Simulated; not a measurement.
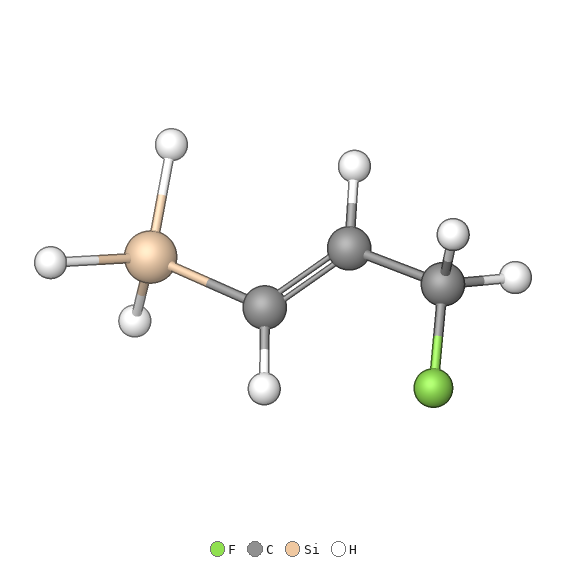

Starting geometry of the run.

Input file:

```yaml
crystal:
  periodic: [false, false, false]
  atoms:
    - {symbol: F, position_ang: [-1.419317, 2.159490, 0.490417]}
    - {symbol: C, position_ang: [-0.606053, 1.456592, 1.347901]}
    - {symbol: C, position_ang: [0.028116, 0.285412, 0.685878]}
    - {symbol: C, position_ang: [-0.148887, -0.068298, -0.584065]}
    - {symbol: Si, position_ang: [0.677975, -1.545522, -1.341072]}
    - {symbol: H, position_ang: [0.161898, 2.142494, 1.726842]}
    - {symbol: H, position_ang: [-1.213497, 1.129712, 2.201112]}
    - {symbol: H, position_ang: [0.679321, -0.292424, 1.341343]}
    - {symbol: H, position_ang: [-0.811372, 0.549266, -1.187530]}
    - {symbol: H, position_ang: [1.536011, -1.146695, -2.489595]}
    - {symbol: H, position_ang: [1.520090, -2.207093, -0.308447]}
    - {symbol: H, position_ang: [-0.327386, -2.518133, -1.848684]}
basis:
  gaussian: {orbitals: def2-SVP}
hamiltonian: {xc: {name: revPBE}}
md: {timestep: 2 fs, n_steps: 30, ensemble: nvt_nose_hoover, temperature: 1000, initial_velocities: maxwell_boltzmann, seed: 750}
```

Command:

```sh
dft run in.yaml --threads 4 --pin off --events-out ev --progress --plain --max-ram 10444MiB
```

What the program printed (its end):

```
mean field -13807.45624332 eV, -507.4146579120 hartree, gradient 1.9e-5 eV, S^2 0.000000; 1 other end points of the search recorded, 0 dependent functions left out
the calculation of the forces begins
reference -13807.45628867 eV, -507.4146595786 hartree; 24, 24 occupied and 85, 85 virtual orbitals, 1224 factors
md step    30: t =    60.00 fs  T =   579.3 K  F+E_penalty+E_count = -13807.45624332 eV  E_kin = 0.748830 eV  conserved = -13806.82271583 eV  (30 SCF iters)
Total energy: -13807.45628867 eV, -507.4146595786 hartree
Atom 0 at    -1.476528     2.099301     0.394149 Å, force     0.083288     0.396313    -0.935187 eV/Å
Atom 1 at    -0.622043     1.566497     1.302561 Å, force     0.063214    -0.101214     3.180510 eV/Å
Atom 2 at     0.124908     0.321916     0.907630 Å, force     0.432824     1.187561     0.841191 eV/Å
Atom 3 at    -0.043116    -0.137544    -0.309642 Å, force    -0.832641    -0.117666    -4.832506 eV/Å
Atom 4 at     0.638885    -1.565265    -1.448480 Å, force    -0.698766     0.611459     0.647340 eV/Å
Atom 5 at     0.083447     2.345015     1.772563 Å, force    -0.571645    -0.391309    -0.716357 eV/Å
Atom 6 at    -1.292600     1.242655     2.175891 Å, force     0.570019     0.257589    -0.310998 eV/Å
Atom 7 at     0.887061    -0.055835     1.607358 Å, force    -0.344476    -0.289183     0.404991 eV/Å
Atom 8 at    -0.611986     0.647827    -1.036163 Å, force     0.626040    -1.810318     1.466981 eV/Å
Atom 9 at     1.542949    -0.916398    -2.395297 Å, force     1.023266     0.357274    -0.251402 eV/Å
Atom 10 at     1.184740    -2.767878    -0.754834 Å, force     0.257947    -0.043187     0.193269 eV/Å
Atom 11 at    -0.304272    -2.073196    -2.499411 Å, force    -0.609069    -0.057318     0.312167 eV/Å
Dipole moment:     0.160100     0.033049     0.333637 e Å
```

Self-consistency was reached.

Cost: the calculation behind this (12 atoms in its input) needed 34 s (wall time) on 4 threads of Arm Neoverse V1. The host was shared, so the time is rough. The program was a development build.
